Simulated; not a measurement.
**From PBE to G0W0: GaS/GaS (GaSe type bilayer)**

Aim: the quasiparticle gap of GaS/GaS (GaSe type bilayer), starting from PBE.

Calculated with an electronic-structure code; PBE, then G0W0 on it, plane waves, PAW.

## Step 1: The structure

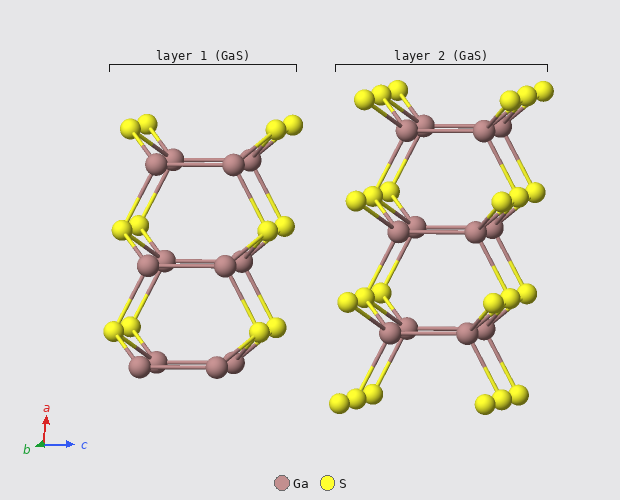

Start, viewed from the side, with the c axis across the page; gallium pink, sulfur yellow. 3×2×1 cells are drawn. Bonds to atoms that aren't drawn are left out. Some periodic images of atoms are drawn too.

The cell holds 8 atoms: 4 Ga and 4 S. Cell: a = 3.593 Å, b = 3.593 Å, c = 47.900 Å, α = 90.0°, β = 90.0°, γ = 120.0°. Regions: layer 1 (GaS), 4 atoms (2 Ga and 2 S); layer 2 (GaS), 4 atoms (2 Ga and 2 S). Vacuum lies along c.

The structure was relaxed with PBE-D3(BJ). The runs that relaxed it are not among those shown. The Coulomb interaction is cut off across the vacuum.

## Step 2: Bands along the symmetry lines

Levels along a band path and on the mesh show where this functional puts the band edges.

This step: DFT, PBE, plane waves, PAW; PAW set soft_1.

The input, input.yaml:

```yaml
crystal:
  lattice:
    - [3.5934409483, 0.0, 0.0]
    - [-1.7967204741, 3.1120111482, 0.0]
    - [0.0, 0.0, 47.9]
  atoms:
    - { symbol: Ga, position: [0.3333333333, 0.6666666667, 0.4452437401] }
    - { symbol: Ga, position: [0.3333333333, 0.6666666667, 0.3941077785] }
    - { symbol: S, position: [0.6666666667, 0.3333333333, 0.467930262] }
    - { symbol: S, position: [0.6666666667, 0.3333333333, 0.3713226345] }
    - { symbol: Ga, position: [0.6666666667, 0.3333333333, 0.605892803] }
    - { symbol: Ga, position: [0.6666666667, 0.3333333333, 0.554759299] }
    - { symbol: S, position: [0.0, 0.0, 0.6286773655] }
    - { symbol: S, position: [0.0, 0.0, 0.5320610374] }
  periodic: [true, true, false]
kpoints:
  mp_grid: { grid: [6, 6, 1] }
  band_path:
    path:
      - [0, 0, 0]
      - [0.5, 0, 0]
      - [0.3333333333333, 0.3333333333333, 0]
      - [0, 0, 0]
    npoints: 10
hamiltonian:
  xc: pbe
  pseudopotentials: { kind: paw, paw: { folder: soft_1 } }
scf:
  occupations: { method: fermi_dirac, width: 0.02 }
  n_extra_bands: 6
output:
  eigenvalues: true
  write_density: true
  write_potential: true
  elf: true
  volumetric_format: npy
```

Command:

```sh
$ dft run input.yaml --threads 4 --pin off --max-ram 17510MiB --backend cpu --events-out ev --progress --plain --runs-dir out
```

Numbers of over 12 decimals in the logs are rounded to 6 here.

Log:

```text
scf.n_extra_bands = 6 over 38 filled bands (N_el = 76.0): the run solves 44 bands
Engine: dft, aarch64-unknown-linux-gnu
Pseudopotentials: kind: paw
Pseudopotential: Ga, paw, valence charge 13, recommended cutoff 420 eV (normal), soft_1/Ga.paw
Pseudopotential: S, paw, valence charge 6, recommended cutoff 420 eV (normal), soft_1/S.paw
Functional definition: PBE
  parameter kappa = 0.804
  parameter beta = 0.066725
  exchange = pbe_x(kappa = kappa, mu = beta*pi^2/3)
  correlation = pbe_c(beta = beta)
Crystal: 8 atoms, lattice volume = 535.657 Å³
Basis set: ecut = 420 eV, 10277 PW (Γ)
Bands: 44, of which v1, the nominal top of the filled ones, is band 38 counted from 1 (37 counted from 0)
Symmetry: 6 space group operations
Space group: P3m1 (ITA 156), of the structure as read, at distance tolerance 8.1e-5 Å
k-points: 7 of 36 (time reversal used)
Non-local potential: Ga, projectors of the file, l = 0: 2, l = 1: 2, l = 2: 3, l = 3: 1
Non-local potential: S, projectors of the file, l = 0: 2, l = 1: 2, l = 2: 1
PAW form: soft (Blöchl's): semilocal exchange-correlation on the pseudo side does not see the compensation charge
PAW one-centre angular grid: Ga, 590 points (default); XC on 64 Gauss nodes
PAW one-centre angular grid: S, 110 points (default); XC on 64 Gauss nodes
Initial density: superposition of atomic densities (neutral atoms: chi_scale 0, normalization atom)
Initial wavefunctions: pseudopotential atomic-orbital guess
Functional: x = pbe(κ = 0.804, μ = 0.219515), c = pbe(β = 0.066725)
SCF iter   1: F=—  HF=-18746.399387 eV  |F-HF|=—  |Δ(HF+E_count)|=         —  Δρ=2.50e-2  dr2=3.81e0  ethr=3.10e-3  ⟨swp⟩=12.6  Hψ=1829  notcnv=0
preconditioner: auto → Resta (q_TF=auto, 1.970 Å⁻¹)  ε∞=2.1  [insulator: Δε(μ)=2.344 eV  Ē_g=13.324 eV  σ=0.020 eV  W_gap=1.00  n_scr=30 (ndim 8)  ℏωp=14.0 eV  f_vac=0.666  D(μ)=0.00/eV (n_scr^D=0)  ε∞_Penn≈2.1  vacuum switching on, ρ_ref=1.3e-2 e/Å³]
SCF iter   2: F=—  HF=-18745.589114 eV  |F-HF|=—  |Δ(HF+E_count)|=   8.10e-1  Δρ=1.31e-2  dr2=7.37e-1  ethr=3.10e-3  ⟨swp⟩=5.0  Hψ=818  notcnv=0  defer=14
SCF iter   3: F=—  HF=-18745.535835 eV  |F-HF|=—  |Δ(HF+E_count)|=   5.33e-2  Δρ=5.74e-3  dr2=1.59e-1  ethr=9.70e-4  ⟨swp⟩=4.6  Hψ=708  notcnv=0  defer=14
SCF iter   4: F=—  HF=-18745.527800 eV  |F-HF|=—  |Δ(HF+E_count)|=   8.04e-3  Δρ=1.59e-3  dr2=9.11e-3  ethr=2.09e-4  ⟨swp⟩=3.6  Hψ=707  notcnv=0  defer=14
SCF iter   5: F=—  HF=-18745.528883 eV  |F-HF|=—  |Δ(HF+E_count)|=   1.08e-3  Δρ=4.74e-4  dr2=3.92e-3  ethr=1.20e-5  ⟨swp⟩=3.0  Hψ=782  notcnv=0  defer=14
SCF iter   6: F=—  HF=-18745.528145 eV  |F-HF|=—  |Δ(HF+E_count)|=   7.38e-4  Δρ=2.08e-4  dr2=5.56e-4  ethr=5.16e-6  ⟨swp⟩=2.4  Hψ=591  notcnv=0  defer=14
SCF iter   7: F=—  HF=-18745.528185 eV  |F-HF|=—  |Δ(HF+E_count)|=   3.97e-5  Δρ=1.05e-4  dr2=9.32e-5  ethr=7.32e-7  ⟨swp⟩=3.4  Hψ=601  notcnv=0  defer=14
SCF iter   8: F=—  HF=-18745.528334 eV  |F-HF|=—  |Δ(HF+E_count)|=   1.49e-4  Δρ=3.63e-5  dr2=1.35e-5  ethr=1.23e-7  ⟨swp⟩=2.7  Hψ=622  notcnv=0  defer=14
SCF iter   9: F=—  HF=-18745.528347 eV  |F-HF|=—  |Δ(HF+E_count)|=   1.32e-5  Δρ=2.64e-5  dr2=4.11e-5  ethr=1.78e-8  ⟨swp⟩=2.9  Hψ=694  notcnv=0  defer=14  recentre
SCF iter  10: F=—  HF=-18745.528342 eV  |F-HF|=—  |Δ(HF+E_count)|=   4.48e-6  Δρ=4.61e-6  dr2=2.08e-7  ethr=1.78e-8  ⟨swp⟩=2.4  Hψ=374  notcnv=0  defer=14
SCF iter  11: F=-18745.528343 eV  HF=-18745.528343 eV  |F-HF|=2.08e-8  |Δ(HF+E_count)|=   2.14e-7  Δρ=2.22e-6  dr2=2.94e-8  ethr=1.32e-10  ⟨swp⟩=15.7  Hψ=1469  notcnv=0
SCF 1 converged in 11 iterations: F = -18745.528343 eV  dr2 = 2.94e-8
  greatest PAW one-centre occupation: 0.995 electrons in one spin orbital (limit 2), on the Ga atom at site 4 (counted from 0), in its partial waves of l = 2
NSCF: frozen V_eff on 31 k-points
WARN: The output density's exchange-correlation potential varies sharply where the density is thin. Do not read a vacuum level from v_tot or v_xc, or from such a field of the output density. On a cell that repeats whose density bears no net charge and no dipole along the vacuum's axis use v_es (v_loc + v_h of the components); under efield.dipole_correction with no amplitude use v_es + v_field, which holds any externa [...]
SCF converged after 11 iterations
Free energy (F): -18745.528343 eV
Harris-Foulkes:  -18745.528343 eV  (|F-HF|=2.08e-8)
Internal energy: -18745.528343 eV  (E = F + TS)
E sigma→0 (E₀):  -18745.528343 eV
Fermi energy:    -4.910259 eV
--- Per-component energies (eV) ---
  E_band       = -1219.088473
  E_kinetic    = 867.845075
  E_local      = -340301.543326  (includes V_loc(G=0)·N_el)
  E_nonlocal   = -233.490263
  E_hartree    = 170333.939380
  E_xc         = -607.605172
  E_vxc        = -552.844183  (∫ρ·V_xc dr)
  E_paw        = -10400.398899  (= ΣΔE_a)
  E_vpaw       = -1666.962320  (= ΣTr[D̂ρ^β])
  E_aug_tail   = -0.000846  (compensation charges beyond the density's cutoff)
  E_ewald      = 161595.725708
  E_smearing   = -0.000000  (= −TS)
  E_closure    = 0.000000  (closes the sum)
  Σ components = -18745.528343   (vs F -18745.528343, Δ=0.00e0)
--- Band table (eV; the first three rows and the last of 7) ---
  k-point 0: bands = [... 34 lower, -6.9853, -6.9853, -6.6817, -5.9587, -3.7870, -3.4097, -2.6595, -2.5853, ... 2 higher]
  k-point 1: bands = [... 34 lower, -7.3772, -7.3244, -6.4452, -5.9874, -2.7804, -2.6629, -2.3795, -2.3100, ... 2 higher]
  k-point 2: bands = [... 34 lower, -7.9634, -7.8925, -6.7738, -6.6392, -3.6158, -3.3994, -3.1040, -2.9719, ... 2 higher]
  k-point 6: bands = [... 34 lower, -7.9208, -7.8506, -7.6234, -7.5291, -3.5627, -3.5064, -2.3891, -2.3827, ... 2 higher]
```

The job ended after 28 s (4 threads of Arm Neoverse N1, shared host; peak memory 1.1 GiB).

The column dr2 measures how far the density is from self-consistency, as an energy; F and HF (Harris–Foulkes) agree once it is small.

Numbers from this step:

| Item | Value |
| --- | --- |
| filled bands | 38 |
| gap | 2.073 eV |
| valence top at | k = (0.100, 0.000, 0.000) |
| conduction bottom at | M |
| least direct gap | 2.172 eV |
| cell height | 47.90 Å |
| thickness between outer atoms | 12.33 Å |
| ionisation potential (top face) | 5.924 eV |
| electron affinity (top face) | 3.850 eV |

Over mesh and path the gap is 2.073 eV, from k = (0.100, 0.000, 0.000) to k = (0.500, 0.000, 0.000). The least direct gap found is 2.172 eV, at k = Γ. On the 6×6×1 mesh alone the same run gives 2.102 eV, so that mesh misses an edge of PBE: 2.102 − 2.073 = +0.029 eV. The program's warnings for this run: xc potential rough in thin density.

The electronic bands at the labelled points (eV, zero at the top of the highest nominally filled band):

```
point  band 35  band 36  band 37  band 38  band 39  band 40  band 41  band 42
    Γ    -1.05    -1.05    -0.75    -0.03     2.14     2.52     3.27     3.35
    M    -2.21    -2.12    -1.57    -1.45     2.07     2.17     2.45     2.57
    K    -1.99    -1.92    -1.69    -1.60     2.37     2.42     3.54     3.55
    Γ    -1.05    -1.05    -0.75    -0.03     2.14     2.52     3.27     3.35
```

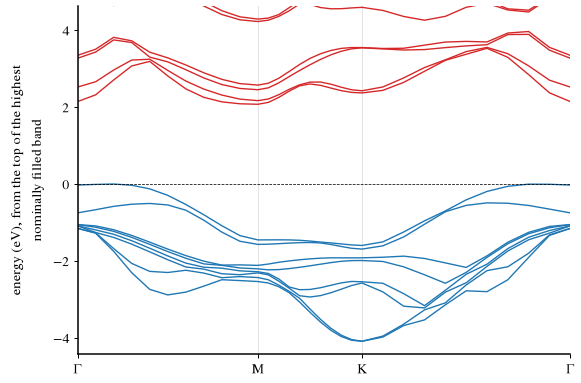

Electronic bands along the path; lines of filled and empty bands in two colours.

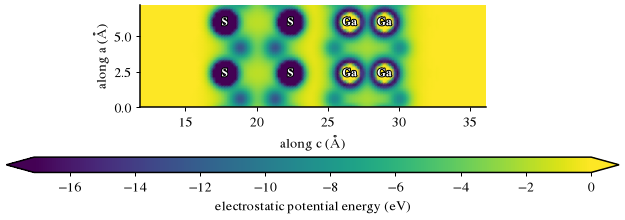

Electrostatic potential energy in the ca plane at fractional y = 0.333, with atoms of S and Ga within 0.2 Å of it. With pseudopotentials it is smooth inside the atoms' cores, unlike the true potential. The far vacuum is left out of the map.

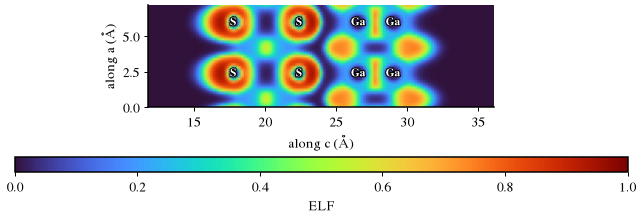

ELF in the ca plane at fractional y = 0.333, with atoms of S and Ga within 0.2 Å of it. It is the smooth field of the valence electrons, not physical close to the nuclei. The far vacuum is left out of the map.

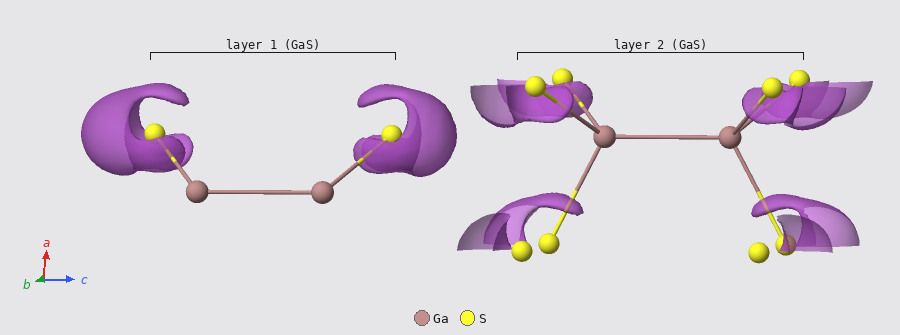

Surface of ELF = 0.85. Bonds to atoms that aren't drawn are left out.

## Step 3: G0W0 on the 6×6×1 mesh

G0W0 replaces the xc potential by a self-energy built once from the orbitals of the start. Levels are corrected in the window of bands that the input names, at points of the mesh.

This step: G0W0 on PBE, plane waves, PAW; PAW set soft_1.

input.yaml, the sections that differ from step 2:

```yaml
kpoints:
  mp_grid: { grid: [6, 6, 1] }
scf:
  occupations: { method: fixed }
  convergence: { dr2_threshold: 1.0e-10 }
gw:
  n_empty_bands: 496
  ecut_chi: 55.0
  qp_bands: [v2, c2]
  qp_kpoints: band_edges
  screening: { model: contour_deformation }
# crystal, hamiltonian: as in step 2
# output: removed
```

Log:

```text
[...]
Crystal: 8 atoms, lattice volume = 535.657 Å³
Basis set: ecut = 420 eV, 10277 PW (Γ)
Bands: 46, of which v1, the nominal top of the filled ones, is band 38 counted from 1 (37 counted from 0)
Symmetry: 6 space group operations
[...]
k-points: 7 of 36 (time reversal used)
[...]
SCF iter   1: F=—  HF=-18746.395135 eV  |F-HF|=—  |Δ(HF+E_count)|=         —  Δρ=2.49e-2  dr2=3.77e0  ethr=3.10e-3  ⟨swp⟩=6.9  Hψ=1458  notcnv=0  defer=40
[...]
SCF iter  15: F=-18745.528343 eV  HF=-18745.528343 eV  |F-HF|=3.78e-10  |Δ(HF+E_count)|=  1.35e-10  Δρ=5.70e-8  dr2=4.54e-11  ethr=1.00e-12  ⟨swp⟩=20.4  Hψ=1796  notcnv=0
SCF 1 converged in 15 iterations: F = -18745.528343 eV  dr2 = 4.54e-11
[...]
NSCF: frozen V_eff on 7 k-points
G₀W₀ screening: q 1/7
[... further progress lines ...]
SCF converged after 15 iterations
Free energy (F): -18745.528343 eV
[...]
Internal energy: -18745.528343 eV  (E = F + TS)
E sigma→0 (E₀):  -18745.528343 eV
Fermi energy:    -5.958813 eV
[...]
--- Band table (eV; the first three rows and the last of 7) ---
  k-point 0: bands = [... 34 lower, -6.9854, -6.9854, -6.6818, -5.9588, -3.7870, -3.4098, -2.6596, -2.5853, ... 4 higher]
  k-point 1: bands = [... 34 lower, -7.3772, -7.3245, -6.4452, -5.9875, -2.7804, -2.6629, -2.3796, -2.3100, ... 4 higher]
  k-point 2: bands = [... 34 lower, -7.9634, -7.8926, -6.7739, -6.6393, -3.6159, -3.3995, -3.1041, -2.9720, ... 4 higher]
  k-point 6: bands = [... 34 lower, -7.9209, -7.8506, -7.6236, -7.5291, -3.5627, -3.5065, -2.3891, -2.3828, ... 4 higher]
  ° read free of the cell's end (the report's vacuum.weakly_bound_levels)
--- G₀W₀: contour deformation, 6 samples at zero and on the imaginary axis and 2 off it, 36 q-points, 496 empty bands' worth ---
  eigenvalues of the whole cell's RPA ε∞ on this k-mesh (on a slab, of 1 + 4πα/V) = 1.2578, 2.9203, 2.9203; static W/v taken at q = 0 is 0.475719
  gw.qp_kpoints: band_edges: 6 of 7 stored k-points solved, in 1 pass; an edge of the gap read off the rows below is read off those points alone
    valence top: of the k-points left out ik 5 came nearest to being solved in a further pass, in band 38 (counted from 1, as in the quasiparticle table): it holds the edge there only if its correction is more favourable than any solved in that band by at least 1.156 eV; those differ by 0.152 eV
    conduction bottom: of the k-points left out ik 5 came nearest to being solved in a further pass, in band 39 (counted from 1, as in the quasiparticle table): it holds the edge there only if its correction is more favourable than any solved in that band by at least 0.565 eV; those differ by 0.564 eV
    ik  band        ε_KS         Σx   Σc(E_QP)       V_xc       Z   E_QP_lin       E_QP  E_QP is
     0    37     -6.6818   -16.3413     1.8096   -13.9172  0.7592    -7.3031    -7.2963  root
     0    38     -5.9588   -16.8389     1.5965   -14.7832  0.7656    -6.4210    -6.4181  root
     0    39     -3.7870   -10.2695    -3.3799   -14.5068  0.7881    -2.9202    -2.9297  root
     0    40     -3.4098   -10.4663    -3.4511   -14.8450  0.7825    -2.4698    -2.4823  root
     1    37     -6.4452   -16.5698     1.7809   -14.2121  0.7622    -7.0273    -7.0220  root
     1    38     -5.9875   -17.1330     1.6961   -14.9581  0.7647    -6.4695    -6.4663  root
     1    39     -2.7804   -10.5680    -3.5988   -15.1500  0.7763    -1.7813    -1.7972  root
     1    40     -2.6629   -10.3523    -3.6392   -14.9878  0.7753    -1.6495    -1.6667  root
     2    37     -6.7739   -16.6579     1.8177   -14.2751  0.7604    -7.3444    -7.3390  root
     2    38     -6.6393   -16.7375     1.7696   -14.4284  0.7621    -7.1834    -7.1788  root
     2    39     -3.6159    -7.6430    -3.3991   -11.5683  0.7917    -3.0859    -3.0897  root
     2    40     -3.3995    -8.0087    -3.4165   -12.0164  0.7873    -2.8031    -2.8082  root
     3    37     -7.5018   -16.0920     1.9180   -13.5445  0.7560    -8.1392    -8.1313  root
     3    38     -7.3851   -16.1065     1.8693   -13.6260  0.7582    -8.0036    -7.9963  root
     3    39     -3.8572    -8.2910    -3.2678   -12.0626  0.7900    -3.3501    -3.3534  root
     3    40     -3.7629    -8.6175    -3.2806   -12.4995  0.7886    -3.1567    -3.1615  root
     4    37     -6.4868   -16.8218     1.7826   -14.4902  0.7624    -7.0407    -7.0359  root
     4    38     -6.3429   -17.0921     1.7841   -14.7960  0.7627    -6.8589    -6.8549  root
     4    39     -2.5570    -8.1644    -3.5667   -12.3645  0.7801    -1.9167    -1.9236  root
     4    40     -2.4878    -8.3010    -3.5889   -12.5429  0.7779    -1.8272    -1.8349  root
     6    37     -7.6236   -15.8717     1.8044   -13.4309  0.7625    -8.2674    -8.2599  root
     6    38     -7.5291   -16.4498     1.9527   -13.8951  0.7587    -8.1378    -8.1311  root
     6    39     -3.5627    -7.3657    -3.2705   -11.0550  0.7885    -3.1414    -3.1439  root
     6    40     -3.5065    -7.4342    -3.2758   -11.1301  0.7877    -3.0839    -3.0864  root
```

Elapsed: 19 min, on 4 threads; peak memory 6.9 GiB.

Numbers from this step:

```yaml
bands_summed: 534
plane_waves_in_the_screening_matrix: 489
q_points_in_the_mesh: 36
g0w0_gap_over_the_corrected_points: 3.065 eV
k_of_the_valence_top: 0, 0, 0
k_of_the_conduction_bottom: 0, -0.5, 0
starting_gap_on_the_mesh: 2.102 eV
z_at_the_valence_top: 0.7656
z_at_the_conduction_bottom: 0.7900
least_direct_g0w0_gap_over_the_corrected_points: 3.488 eV
```

Over 6 of 7 irreducible mesh points the G0W0 gap is 3.065 eV, from k = Γ to k = (0.000, -0.500, 0.000). The PBE gap of this run on the mesh is 2.102 eV. The two states that bound the G0W0 gap lie that far apart at the start, so the correction of the gap is 3.065 − 2.102 = +0.963 eV.

Labels follow the order of the start: v1 is the top filled band, c1 the lowest empty one; levels that stay degenerate share a row, the window can cut a multiplet, doubted levels are not marked in this list, bands outside the window were not corrected, and the list may be a part of the corrected levels. The levels before and after the correction (eV, zero at the valence-band top of each column):

```
           conduction bottom  valence top
Kohn-Sham               2.10         0.00
     G0W0               3.06         0.00
```

```
                   level  occupation  energy (eV)
Kohn-Sham           Γ v2           2       -0.723
Kohn-Sham           Γ v1           2        0.000
Kohn-Sham           Γ c1           0        2.172
Kohn-Sham           Γ c2           0        2.549
Kohn-Sham  (0 -0.5 0) v2           2       -1.543
Kohn-Sham  (0 -0.5 0) v1           2       -1.426
Kohn-Sham  (0 -0.5 0) c1           0        2.102
Kohn-Sham  (0 -0.5 0) c2           0        2.196
     G0W0           Γ v2           2       -0.878
     G0W0           Γ v1           2        0.000
     G0W0           Γ c1           0        3.488
     G0W0           Γ c2           0        3.936
     G0W0  (0 -0.5 0) v2           2       -1.713
     G0W0  (0 -0.5 0) v1           2       -1.578
     G0W0  (0 -0.5 0) c1           0        3.065
     G0W0  (0 -0.5 0) c2           0        3.257
```

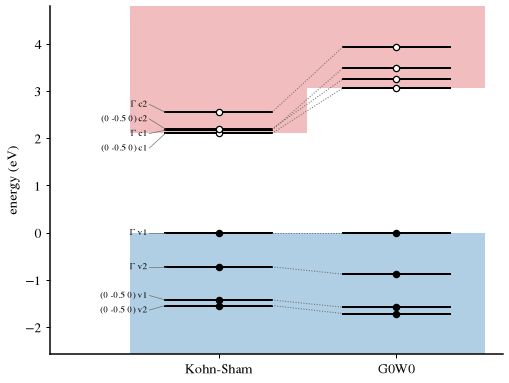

Levels before and after the correction. Shaded: valence and conduction bands. Filled marks are occupied levels, open marks empty ones.

The parts of the quasiparticle energy for the two states that bound the G0W0 gap, in eV on the run's own scale (QP = start + Σx + Σc − Vxc, with Σc at the quasiparticle energy):

```
             edge                       k  band   start       Σx      Σc      Vxc      Z      QP
      valence top                       Γ    38  −5.959  −16.839   1.597  −14.783  0.766  −6.418
conduction bottom  (0.000, -0.500, 0.000)    39  −3.857   −8.291  −3.268  −12.063  0.790  −3.353
```

[end of part 1 of 2]

[Paths, hosts, dates, memory and timing lines, banners, echoed tables and standing remarks are left out of the program output.]

[Logs are printed without paths, hosts, clocks, repeated set-up lines and the standing remarks that a program may print on its own settings, such as how far it seeks lower states.]

[Runs of the session that timed out or met a known fault of the program may be left out.]

[Cells called generated may have been cut or substituted from an entry of the Crystallography Open Database or the Materials Project.]

[Hosts, paths, dates, database ids (printed as entryN), source tags and the programs' standing remarks are cut or masked in the printed files.]
